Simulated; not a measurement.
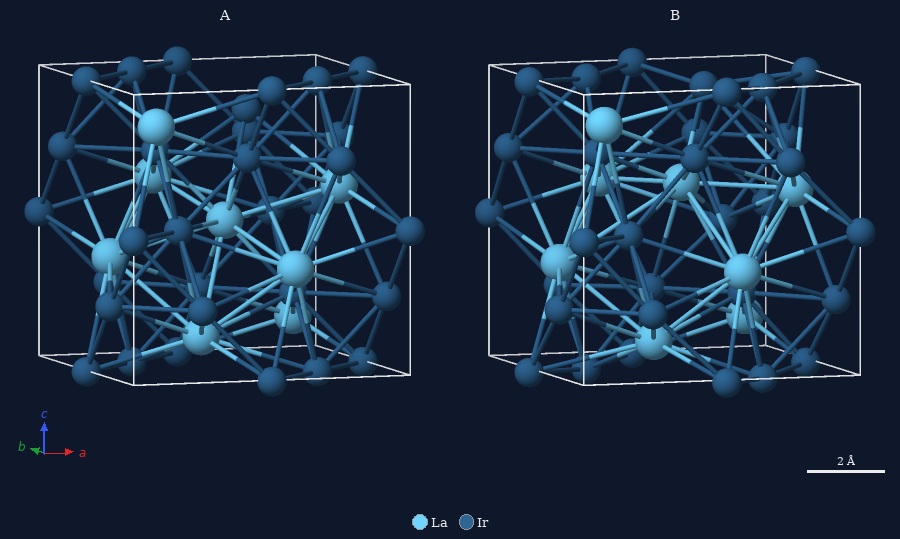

Two geometries of a defect cell of composition LaIr2, drawn at one scale. One is the start of a relaxation, the other its converged end. A ball-and-stick model of the cell of the calculation (origin shifted), seen slightly off an axis.

The calculation used an electronic-structure code, DFT PBEsol, scalar-relativistic, plane waves, PAW. (plane-wave cutoff 420 eV; k-point mesh 3 × 3 × 3; occupations gaussian; smearing width 0.05 eV; no spin polarisation; atoms relaxed in a fixed cell; force threshold 0.03 eV/Å; at most 40 steps)

> Which geometry has the lower energy?

Structure B is the relaxed one. Atoms near the defect were shaken at random by about 0.03 Å in each direction, so part of the fall in energy undoes that. A La atom moves most: 1.04 Å along [1 1 3]. By element the largest moves are La 1.04 Å, Ir 0.72 Å. The lattice vectors keep their values. Among the contacts that change: La–La 3.233 → 4.340 Å, La–La 3.141 → 3.824 Å, La–La 3.202 → 3.824 Å, Ir–La 2.742 → 3.334 Å. Bonds break, among them: La–La (3.23 → 4.34 Å). Among the angles between lasting bonds that change: La–Ir–La 109.3° → 128.5°, La–Ir–La 100.7° → 83.1°, La–Ir–Ir 57.4° → 73.6°. After 9 accepted moves (10 points after the start) the energy has fallen by 2.271 eV per cell of the calculation. Largest force component: 1.8 eV/Å at the start, 0.017 eV/Å at the end. The line search rejected the trial step at point 8 of the run.

Limits of the set-up: the periodic images lie only 7.6 Å apart, so the values are limited by the cell's size.

Cost: the PBEsol relaxation behind this (24 atoms in its input) took 6 min on 8 threads of Arm Neoverse V2, with a peak memory of 4.1 GiB. Launch command: `dft run input.yaml --threads 8 --pin off --max-ram 14336MiB --backend cpu --events-out ev --progress --plain --runs-dir out`. The host was shared, and the program was a development build.
